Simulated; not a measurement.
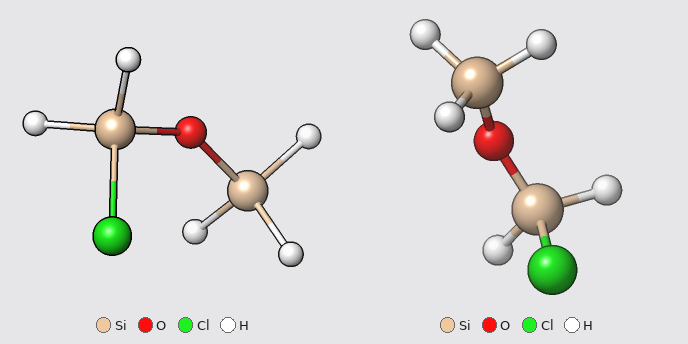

Simulated data, not a measurement (program: the program).

Both panels show the same species.

Geometry: moved along internal coordinates away from the minimum.

**Give the formula.**

ClH₅OSi₂, 9 atoms: 1 chlorine, 5 hydrogen, 1 oxygen and 2 silicon.

**Count the bonded pairs by element.**

5 Si–H, 2 O–Si, 1 Cl–Si.

The run behind this (9 atoms in its input) took 0.9 s on 4 threads (processor not recorded). The program was a development build.
